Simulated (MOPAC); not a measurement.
**Run report: CH3ClF2Ge, geometry relaxation**

CH3ClF2Ge, computed with PM3, closed shell (MOPAC 23.2.5).

The atoms were displaced at random from an optimised geometry.

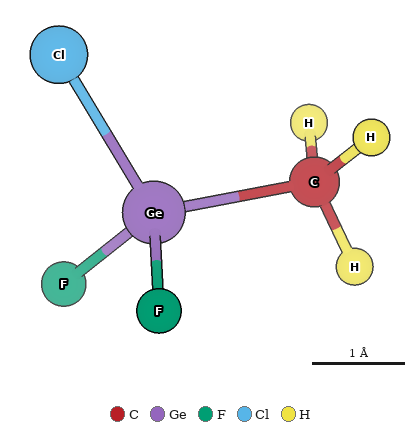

**Figure 1.** The input geometry (ball-and-stick view, seen at a tilt). Sticks mark near contacts. Bond lengths as drawn: Cl–Ge 2.12 Å, C–Ge 1.92 Å, C–H 1.07 to 1.10 Å and F–Ge 1.68 to 1.73 Å.

Key numbers:

```tsv
quantity	value
outcome	converged
total energy	−53.420254 hartree
dispersion energy	0.000000 hartree
heat of formation	−184.01 kcal/mol
basis functions	23
largest force	0.000 eV/Å
HOMO	−10.93 eV
LUMO	−1.12 eV
dipole moment	2.89 D
hardware	1 thread of Arm Neoverse N1, 16 GiB of memory available, shared host
peak memory	0.072 GiB
```

Remarks:

MOPAC's energies along a path are heats of formation.

Input (calc.mop):
```
PM3 DISP PRECISE GNORM=0.02 BONDS CYCLES=300 CHARGE=0 AUX(PRECISION=9) THREADS=1
optimise of CH3ClF2Ge
[CH3][Ge]([F])([F])[Cl]
C     -0.893733    -0.289633     0.527891
Ge     0.704223     0.168258    -0.441266
F      2.084708    -0.607267     0.260391
F      0.641779    -0.411506    -2.021568
Cl     1.123679     2.243418    -0.526943
H     -1.015268    -1.355292     0.524716
H     -0.816376     0.044572     1.542395
H     -1.768425     0.197854     0.068209
```

Command:
```bash
mopac calc.mop
```

Output:
```
MOPAC v23.2.5
PM3 CALCULATION RESULTS

 *  PM3        - The PM3 Hamiltonian to be used
 *
 *
 *
 *                 CHARGE ON SYSTEM = 0
 *
 *
 *
 *  PRECISE    - TIGHTER CRITERIA TO BE USED
 *  THREADS=1  - MULTI-THREADING NOT USED
 *  CYCLES=    - DO A MAXIMUM OF 300 STEPS
 *  GNORM      - EXIT WHEN GRADIENT NORM DROPS BELOW 0.020
 *  AUX        - OUTPUT AUXILIARY INFORMATION
 *  DISP       - PRINT DISPERSION AND HYDROGEN BOND ENERGIES
 *  BONDS      - FINAL BOND-ORDER MATRIX TO BE PRINTED
PM3 DISP PRECISE GNORM=0.02 BONDS CYCLES=300 CHARGE=0 AUX(PRECISION=9) THREADS=1
 optimise of CH3ClF2Ge
 [CH3][Ge]([F])([F])[Cl]
   ATOM   CHEMICAL          X               Y               Z
  NUMBER   SYMBOL      (ANGSTROMS)     (ANGSTROMS)     (ANGSTROMS)

     1       C         -0.89373300  *  -0.28963300  *   0.52789100  *
     2      Ge          0.70422300  *   0.16825800  *  -0.44126600  *
     3       F          2.08470800  *  -0.60726700  *   0.26039100  *
     4       F          0.64177900  *  -0.41150600  *  -2.02156800  *
     5      Cl          1.12367900  *   2.24341800  *  -0.52694300  *
     6       H         -1.01526800  *  -1.35529200  *   0.52471600  *
     7       H         -0.81637600  *   0.04457200  *   1.54239500  *
     8       H         -1.76842500  *   0.19785400  *   0.06820900  *

          CARTESIAN COORDINATES

    NO.       ATOM           X           Y           Z

     1         C         -0.8937     -0.2896      0.5279
     2        Ge          0.7042      0.1683     -0.4413
     3         F          2.0847     -0.6073      0.2604
     4         F          0.6418     -0.4115     -2.0216
     5        Cl          1.1237      2.2434     -0.5269
     6         H         -1.0153     -1.3553      0.5247
     7         H         -0.8164      0.0446      1.5424
     8         H         -1.7684      0.1979      0.0682

           Empirical Formula: C H3 Ge F2 Cl  =     8 atoms

      MOLECULAR POINT GROUP   :   C1

      RHF CALCULATION, NO. OF DOUBLY OCCUPIED LEVELS = 16

          Geometry optimization using EF

          DIAGONAL MATRIX USED AS START HESSIAN
```

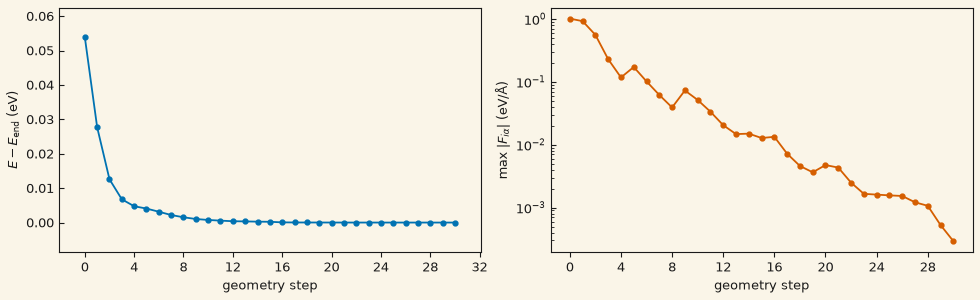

**Figure 2.** Progress of the relaxation, step by step (steps are counted from 0).

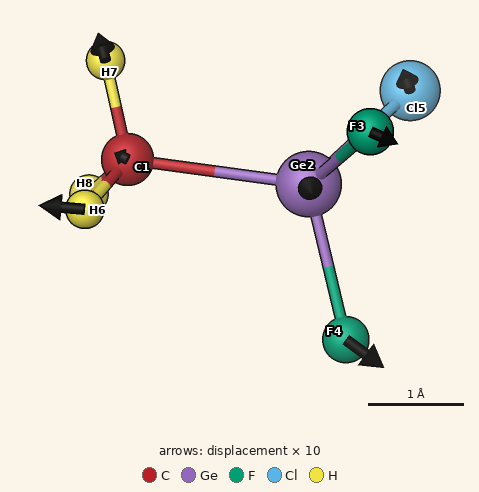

**Figure 3.** The starting structure with the displacements as black arrows, magnified 10 times (ball-and-stick view, seen at an oblique angle). The two geometries are laid on each other by the best rigid fit. Over 30 geometry steps the energy falls by 0.054 eV. Largest force component: 1 eV/Å at the start, 0.00029 eV/Å at the end. The atom that moves furthest after the best rigid fit is F4 (0.051 Å). Largest moves by element: F 0.051 Å, H 0.049 Å, Ge 0.034 Å, Cl 0.030 Å, C 0.017 Å. Distances before and after: Ge2–Cl5 2.119 → 2.166 Å, Ge2–F4 1.684 → 1.714 Å, C1–Ge2 1.924 → 1.946 Å, Ge2–F3 1.732 → 1.714 Å. Among the angles that change: C1–Ge2–Cl5 114.7° → 112.5°. (Atoms are counted from 1 in the order of the input.)

```
 CYCLE:     1 TIME:   0.008 TIME LEFT:  2.00D  GRAD.:    51.514 HEAT: -182.7650
 CYCLE:     2 TIME:   0.008 TIME LEFT:  2.00D  GRAD.:    33.747 HEAT: -183.3688
 CYCLE:     3 TIME:   0.000 TIME LEFT:  2.00D  GRAD.:    21.314 HEAT: -183.7177
 CYCLE:     4 TIME:   0.008 TIME LEFT:  2.00D  GRAD.:    10.421 HEAT: -183.8517
 CYCLE:     5 TIME:   0.008 TIME LEFT:  2.00D  GRAD.:     6.481 HEAT: -183.8982
 CYCLE:     6 TIME:   0.008 TIME LEFT:  2.00D  GRAD.:     6.920 HEAT: -183.9138
 CYCLE:     7 TIME:   0.000 TIME LEFT:  2.00D  GRAD.:     4.678 HEAT: -183.9350
 CYCLE:     8 TIME:   0.008 TIME LEFT:  2.00D  GRAD.:     3.266 HEAT: -183.9570
 CYCLE:     9 TIME:   0.000 TIME LEFT:  2.00D  GRAD.:     2.200 HEAT: -183.9722
 CYCLE:    10 TIME:   0.000 TIME LEFT:  2.00D  GRAD.:     2.620 HEAT: -183.9837
 CYCLE:    11 TIME:   0.008 TIME LEFT:  2.00D  GRAD.:     2.020 HEAT: -183.9901
 CYCLE:    12 TIME:   0.000 TIME LEFT:  2.00D  GRAD.:     1.314 HEAT: -183.9947
 CYCLE:    13 TIME:   0.008 TIME LEFT:  2.00D  GRAD.:     1.062 HEAT: -183.9986
 CYCLE:    14 TIME:   0.000 TIME LEFT:  2.00D  GRAD.:     0.758 HEAT: -183.9998
 CYCLE:    15 TIME:   0.008 TIME LEFT:  2.00D  GRAD.:     0.836 HEAT: -184.0015
 CYCLE:    16 TIME:   0.000 TIME LEFT:  2.00D  GRAD.:     0.694 HEAT: -184.0024
 CYCLE:    17 TIME:   0.008 TIME LEFT:  2.00D  GRAD.:     0.760 HEAT: -184.0062
 CYCLE:    18 TIME:   0.000 TIME LEFT:  2.00D  GRAD.:     0.326 HEAT: -184.0069
 CYCLE:    19 TIME:   0.008 TIME LEFT:  2.00D  GRAD.:     0.208 HEAT: -184.0071
 CYCLE:    20 TIME:   0.000 TIME LEFT:  2.00D  GRAD.:     0.201 HEAT: -184.0072
 CYCLE:    21 TIME:   0.008 TIME LEFT:  2.00D  GRAD.:     0.210 HEAT: -184.0073
 CYCLE:    22 TIME:   0.000 TIME LEFT:  2.00D  GRAD.:     0.176 HEAT: -184.0074
 CYCLE:    23 TIME:   0.000 TIME LEFT:  2.00D  GRAD.:     0.090 HEAT: -184.0075
 CYCLE:    24 TIME:   0.008 TIME LEFT:  2.00D  GRAD.:     0.063 HEAT: -184.0075
 CYCLE:    25 TIME:   0.000 TIME LEFT:  2.00D  GRAD.:     0.058 HEAT: -184.0075
 CYCLE:    26 TIME:   0.008 TIME LEFT:  2.00D  GRAD.:     0.059 HEAT: -184.0075
 CYCLE:    27 TIME:   0.000 TIME LEFT:  2.00D  GRAD.:     0.062 HEAT: -184.0076
 CYCLE:    28 TIME:   0.000 TIME LEFT:  2.00D  GRAD.:     0.047 HEAT: -184.0076
 CYCLE:    29 TIME:   0.008 TIME LEFT:  2.00D  GRAD.:     0.050 HEAT: -184.0076
 CYCLE:    30 TIME:   0.000 TIME LEFT:  2.00D  GRAD.:     0.030 HEAT: -184.0076
 CYCLE:    31 TIME:   0.008 TIME LEFT:  2.00D  GRAD.:     0.013 HEAT: -184.0076

     GRADIENT =  0.01349 IS LESS THAN CUTOFF =  0.02000

 -------------------------------------------------------------------------------
 PM3 DISP PRECISE GNORM=0.02 BONDS CYCLES=300 CHARGE=0 AUX(PRECISION=9) THREADS=1
 optimise of CH3ClF2Ge
 [CH3][Ge]([F])([F])[Cl]

     GEOMETRY OPTIMISED USING EIGENVECTOR FOLLOWING (EF).
     SCF FIELD WAS ACHIEVED

                              PM3 CALCULATION

          FINAL HEAT OF FORMATION =       -184.00757 KCAL/MOL =    -769.88766 KJ/MOL

          TOTAL ENERGY            =     -33521.71538 KCAL/MOL = ELECTRONIC ENERGY + CORE-CORE REPULSION
          ENERGY OF ATOMS         =      33337.70781 KCAL/MOL
                              SUM =       -184.00757 KCAL/MOL
          DISPERSION ENERGY       =          0.00000 KCAL/MOL
                              SUM =       -184.00757 KCAL/MOL = FINAL HEAT OF FORMATION

          TOTAL ENERGY            =      -1453.63916 EV
          ELECTRONIC ENERGY       =      -3450.02464 EV
          CORE-CORE REPULSION     =       1996.38548 EV
          COSMO AREA              =        125.73 SQUARE ANGSTROMS
          COSMO VOLUME            =        115.29 CUBIC ANGSTROMS

          GRADIENT NORM           =          0.01349          =       0.00477 PER ATOM
          IONIZATION POTENTIAL    =         10.926494 EV
          HOMO LUMO ENERGIES (EV) =        -10.926 -1.117
          NO. OF FILLED LEVELS    =         16
          MOLECULAR WEIGHT        =        161.0745         POINT GROUP:  Cs

          MOLECULAR DIMENSIONS (Angstroms)

            Atom       Atom       Distance
            H     6   Cl     5     4.36368
            H     7    F     4     3.76080
            F     3    H     8     3.60506

          SCF CALCULATIONS        =         37

          WALL-CLOCK TIME         =      0.141 SECONDS
          COMPUTATION TIME        =      0.097 SECONDS

   ATOM   CHEMICAL          X               Y               Z
  NUMBER   SYMBOL      (ANGSTROMS)     (ANGSTROMS)     (ANGSTROMS)

     1       C         -0.91531663  *  -0.27413925  *   0.54519990  *
     2      Ge          0.71248150  *   0.14039667  *  -0.43713389  *
     3       F          2.09708535  *  -0.60310902  *   0.24573040  *
     4       F          0.65994870  *  -0.41731084  *  -2.05652982  *
     5      Cl          1.11428493  *   2.26700149  *  -0.51655625  *
     6       H         -1.07016695  *  -1.35390842  *   0.55995652  *
     7       H         -0.83231733  *   0.08868456  *   1.57027529  *
     8       H         -1.77007041  *   0.20259761  *   0.06410755  *

                             CARTESIAN COORDINATES

   1    C       -0.915316627    -0.274139249     0.545199904
   2   Ge        0.712481498     0.140396666    -0.437133892
   3    F        2.097085354    -0.603109017     0.245730399
   4    F        0.659948702    -0.417310845    -2.056529818
   5   Cl        1.114284933     2.267001486    -0.516556247
   6    H       -1.070166951    -1.353908420     0.559956518
   7    H       -0.832317331     0.088684561     1.570275287
   8    H       -1.770070408     0.202597605     0.064107545

           Empirical Formula: C H3 Ge F2 Cl  =     8 atoms

      MOLECULAR POINT GROUP   :   Cs

                  EIGENVALUES
 -54.83520 -29.60541 -21.62279 -21.30123 -17.31046 -16.97582 -16.36191 -16.30166
 -15.79046 -15.50493 -14.51503 -14.33812 -12.84960 -11.98053 -11.10023 -10.92649
  -1.11653  -0.27782  -0.04564   0.85670   3.66052   3.79374   3.80236

              NET ATOMIC CHARGES AND DIPOLE CONTRIBUTIONS

  ATOM NO.   TYPE          CHARGE      No. of ELECS.   s-Pop       p-Pop
    1          C          -0.227250        4.2272     1.16829     3.05895
    2         Ge           0.803353        3.1966     0.87480     2.32185
    3          F          -0.276777        7.2768     1.64570     5.63108
    4          F          -0.276787        7.2768     1.64569     5.63109
    5         Cl          -0.225516        7.2255     1.97873     5.24678
    6          H           0.067320        0.9327     0.93268
    7          H           0.067829        0.9322     0.93217
    8          H           0.067828        0.9322     0.93217
 DIPOLE           X         Y         Z       TOTAL
 POINT-CHG.    -2.318    -0.601     1.399     2.773
 HYBRID        -0.039    -0.331    -0.003     0.333
 SUM           -2.356    -0.932     1.396     2.893

          ATOMIC ORBITAL ELECTRON POPULATIONS

     Atom    s        px        py        pz
    1  C   1.16829   0.99882   1.03557   1.02457
    2 Ge   0.87480   0.83516   0.74949   0.73720
    3  F   1.64570   1.79669   1.90993   1.92445
    4  F   1.64569   1.96626   1.93101   1.73383
    5 Cl   1.97873   1.94945   1.32782   1.96951
    6  H   0.93268
    7  H   0.93217
    8  H   0.93217

          BONDING CONTRIBUTION OF EACH M.O.

  0.1232  1.8515  1.6211  1.4618  0.3848  0.4774  0.1826  0.2853  0.0769  0.2456
  1.8526  1.9674  1.5020  1.3935  0.0932  0.3102 -1.9940 -2.0807 -1.8581 -1.9722
 -1.9917 -1.9663 -1.9663

            (VALENCIES)   BOND ORDERS

     1  C     (3.965)     7  H 0.981     8  H 0.981     6  H 0.980     2 Ge 0.961     4  F 0.022     3  F 0.022
                          5 Cl 0.017

     2 Ge     (3.775)     1  C 0.961     5 Cl 0.931     4  F 0.929     3  F 0.929

     3  F     (1.035)     2 Ge 0.929     4  F 0.041     5 Cl 0.039     1  C 0.022

     4  F     (1.035)     2 Ge 0.929     3  F 0.041     5 Cl 0.039     1  C 0.022

     5 Cl     (1.033)     2 Ge 0.931     3  F 0.039     4  F 0.039     1  C 0.017

     6  H     (0.995)     1  C 0.980

     7  H     (0.995)     1  C 0.981

     8  H     (0.995)     1  C 0.981

 *                    *
 * JOB ENDED NORMALLY *
 *                    *

 TOTAL JOB TIME:             0.15 SECONDS

 == MOPAC DONE ==
```

Trajectory as extended XYZ (Å, eV, eV/Å), 13 of the 31 frames kept, from step=0 to step=30:
```
8
Properties=species:S:1:pos:R:3:forces:R:3 step=0 energy=-7.92544
C    -0.8937   -0.2896    0.5279   -0.4872   0.5889  -0.4861
Ge    0.7042    0.1683   -0.4413    0.7073  -0.1854   0.9253
F     2.0847   -0.6073    0.2604   -0.3537   0.2463  -0.2050
F     0.6418   -0.4115   -2.0216    0.0004  -0.3313  -1.0164
Cl    1.1237    2.2434   -0.5269    0.0617   0.3416  -0.0048
H    -1.0153   -1.3553    0.5247   -0.1924  -0.6982  -0.0663
H    -0.8164    0.0446    1.5424    0.0419   0.2630   0.7612
H    -1.7684    0.1979    0.0682    0.2219  -0.2249   0.0921
8
Properties=species:S:1:pos:R:3:forces:R:3 step=2 energy=-7.96675
C    -0.9073   -0.2764    0.5470   -0.0352  -0.5596  -0.3908
Ge    0.7156    0.1539   -0.4413   -0.0976   0.0127   0.0936
F     2.0773   -0.6027    0.2659    0.1170  -0.0412  -0.0110
F     0.6412   -0.4194   -2.0517    0.0390  -0.0282  -0.0792
Cl    1.1224    2.2620   -0.5226    0.0289   0.1123  -0.0148
H    -1.0222   -1.3770    0.5150   -0.0696   0.5052   0.1046
H    -0.8176    0.0532    1.5755   -0.0572   0.0576   0.1471
H    -1.7675    0.1915    0.0607    0.0747  -0.0589   0.1506
8
Properties=species:S:1:pos:R:3:forces:R:3 step=5 energy=-7.97526
C    -0.9064   -0.2818    0.5388    0.0699  -0.1726   0.1067
Ge    0.7129    0.1514   -0.4388    0.0296   0.0382   0.0241
F     2.0797   -0.6048    0.2638    0.0574  -0.0039  -0.0290
F     0.6425   -0.4199   -2.0506    0.0445  -0.0154  -0.0722
Cl    1.1248    2.2695   -0.5241    0.0081   0.0279  -0.0041
H    -1.0290   -1.3691    0.5254   -0.0830   0.0849   0.0301
H    -0.8211    0.0536    1.5735   -0.0255   0.0062  -0.0240
H    -1.7672    0.1891    0.0720   -0.1009   0.0347  -0.0316
8
Properties=species:S:1:pos:R:3:forces:R:3 step=8 energy=-7.97779
C    -0.9097   -0.2867    0.5441   -0.0146   0.0301   0.0009
Ge    0.7117    0.1501   -0.4394   -0.0083  -0.0262   0.0086
F     2.0815   -0.6065    0.2595    0.0248   0.0201  -0.0339
F     0.6502   -0.4210   -2.0545    0.0275   0.0230   0.0203
Cl    1.1265    2.2757   -0.5239   -0.0126  -0.0392   0.0018
H    -1.0472   -1.3686    0.5423   -0.0243  -0.0191  -0.0023
H    -0.8276    0.0588    1.5747    0.0112   0.0152   0.0126
H    -1.7725    0.1870    0.0756   -0.0037  -0.0039  -0.0081
8
Properties=species:S:1:pos:R:3:forces:R:3 step=10 energy=-7.97857
C    -0.9141   -0.2858    0.5465    0.0025  -0.0219   0.0160
Ge    0.7087    0.1488   -0.4367    0.0127  -0.0516   0.0124
F     2.0868   -0.6045    0.2508    0.0022   0.0218  -0.0076
F     0.6586   -0.4175   -2.0536   -0.0032   0.0139  -0.0009
Cl    1.1266    2.2722   -0.5248   -0.0168  -0.0212   0.0085
H    -1.0607   -1.3678    0.5509    0.0192   0.0237  -0.0052
H    -0.8311    0.0650    1.5759    0.0018   0.0076  -0.0109
H    -1.7756    0.1851    0.0739   -0.0183   0.0278  -0.0124
8
Properties=species:S:1:pos:R:3:forces:R:3 step=12 energy=-7.97894
C    -0.9165   -0.2828    0.5469    0.0007   0.0036  -0.0165
Ge    0.7077    0.1443   -0.4351    0.0205   0.0021  -0.0096
F     2.0915   -0.5995    0.2492    0.0085  -0.0054   0.0044
F     0.6601   -0.4120   -2.0550   -0.0075  -0.0085  -0.0086
Cl    1.1253    2.2667   -0.5248   -0.0147   0.0052   0.0110
H    -1.0618   -1.3641    0.5516   -0.0112  -0.0048   0.0066
H    -0.8314    0.0704    1.5750   -0.0097   0.0065   0.0017
H    -1.7766    0.1906    0.0717    0.0133   0.0013   0.0111
8
Properties=species:S:1:pos:R:3:forces:R:3 step=15 energy=-7.97910
C    -0.9165   -0.2809    0.5464    0.0068  -0.0020   0.0085
Ge    0.7093    0.1427   -0.4368   -0.0067  -0.0009   0.0051
F     2.0932   -0.5989    0.2498    0.0005  -0.0053  -0.0057
F     0.6595   -0.4137   -2.0569   -0.0004  -0.0045   0.0066
Cl    1.1230    2.2669   -0.5219   -0.0128  -0.0004   0.0062
H    -1.0653   -1.3619    0.5561   -0.0023   0.0081  -0.0056
H    -0.8329    0.0753    1.5739    0.0074   0.0040  -0.0032
H    -1.7762    0.1941    0.0728    0.0075   0.0011  -0.0120
8
Properties=species:S:1:pos:R:3:forces:R:3 step=18 energy=-7.97930
C    -0.9159   -0.2751    0.5446   -0.0007  -0.0006   0.0007
Ge    0.7118    0.1408   -0.4373   -0.0012  -0.0005   0.0005
F     2.0977   -0.6003    0.2457   -0.0024  -0.0039  -0.0001
F     0.6584   -0.4188   -2.0561    0.0025   0.0024   0.0002
Cl    1.1166    2.2668   -0.5160   -0.0038   0.0007  -0.0019
H    -1.0701   -1.3551    0.5582    0.0011  -0.0004   0.0008
H    -0.8331    0.0866    1.5701    0.0000   0.0005   0.0003
H    -1.7715    0.2010    0.0643    0.0046   0.0018  -0.0005
8
Properties=species:S:1:pos:R:3:forces:R:3 step=20 energy=-7.97931
C    -0.9159   -0.2747    0.5446    0.0048   0.0003   0.0024
Ge    0.7123    0.1405   -0.4372    0.0002   0.0000   0.0003
F     2.0979   -0.6014    0.2454   -0.0037  -0.0013  -0.0005
F     0.6587   -0.4186   -2.0561    0.0023   0.0023   0.0005
Cl    1.1155    2.2672   -0.5160   -0.0027  -0.0030  -0.0013
H    -1.0705   -1.3546    0.5592   -0.0001   0.0026  -0.0012
H    -0.8332    0.0879    1.5698   -0.0002   0.0001   0.0003
H    -1.7704    0.2022    0.0634   -0.0006  -0.0009  -0.0006
8
Properties=species:S:1:pos:R:3:forces:R:3 step=22 energy=-7.97932
C    -0.9154   -0.2744    0.5450    0.0007   0.0008  -0.0010
Ge    0.7125    0.1404   -0.4368    0.0011  -0.0002  -0.0005
F     2.0974   -0.6029    0.2456   -0.0004  -0.0001   0.0004
F     0.6594   -0.4173   -2.0562    0.0007  -0.0002  -0.0007
Cl    1.1145    2.2670   -0.5168   -0.0003  -0.0004   0.0006
H    -1.0703   -1.3542    0.5594   -0.0003   0.0008   0.0000
H    -0.8333    0.0882    1.5702    0.0010   0.0001   0.0002
H    -1.7696    0.2027    0.0632   -0.0025  -0.0009   0.0009
8
Properties=species:S:1:pos:R:3:forces:R:3 step=25 energy=-7.97932
C    -0.9154   -0.2744    0.5451   -0.0009  -0.0001  -0.0001
Ge    0.7125    0.1404   -0.4370   -0.0009  -0.0001   0.0001
F     2.0973   -0.6028    0.2457   -0.0005  -0.0004   0.0000
F     0.6595   -0.4173   -2.0564    0.0008  -0.0002   0.0001
Cl    1.1146    2.2669   -0.5167   -0.0003   0.0004   0.0003
H    -1.0703   -1.3541    0.5594    0.0005  -0.0004   0.0001
H    -0.8331    0.0881    1.5703    0.0016   0.0004  -0.0003
H    -1.7700    0.2024    0.0638   -0.0002   0.0004  -0.0002
8
Properties=species:S:1:pos:R:3:forces:R:3 step=28 energy=-7.97932
C    -0.9153   -0.2741    0.5452    0.0011  -0.0001  -0.0003
Ge    0.7125    0.1404   -0.4371   -0.0002  -0.0001  -0.0004
F     2.0970   -0.6033    0.2457   -0.0006   0.0008   0.0002
F     0.6600   -0.4173   -2.0565    0.0000   0.0000  -0.0005
Cl    1.1142    2.2671   -0.5166    0.0002  -0.0005   0.0003
H    -1.0700   -1.3539    0.5599   -0.0007   0.0004   0.0002
H    -0.8322    0.0887    1.5702   -0.0004  -0.0001   0.0003
H    -1.7701    0.2026    0.0642    0.0006  -0.0004   0.0002
8
Properties=species:S:1:pos:R:3:forces:R:3 step=30 energy=-7.97932
C    -0.9153   -0.2741    0.5452    0.0001   0.0000  -0.0001
Ge    0.7125    0.1404   -0.4371   -0.0003  -0.0001  -0.0001
F     2.0971   -0.6031    0.2457   -0.0002   0.0002   0.0002
F     0.6599   -0.4173   -2.0565    0.0000   0.0000  -0.0001
Cl    1.1143    2.2670   -0.5166    0.0001  -0.0001   0.0001
H    -1.0702   -1.3539    0.5600   -0.0001   0.0000   0.0001
H    -0.8323    0.0887    1.5703    0.0002   0.0000   0.0000
H    -1.7701    0.2026    0.0641    0.0002  -0.0001   0.0000
```

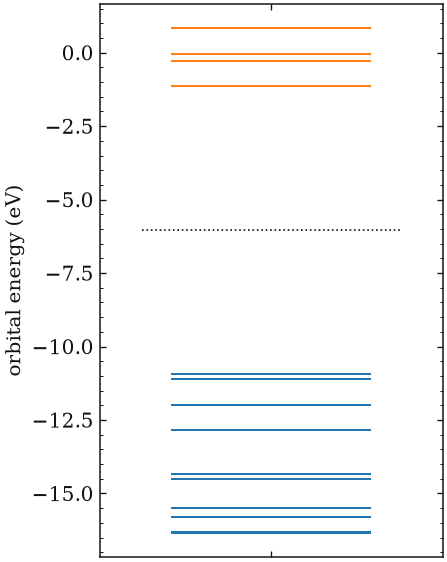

**Figure 4.** Orbital energies near the frontier; the dotted line parts filled from empty levels, and levels within 0.02 eV of each other stand side by side. Highest filled −10.93 eV, lowest empty −1.12 eV, 9.81 eV apart.
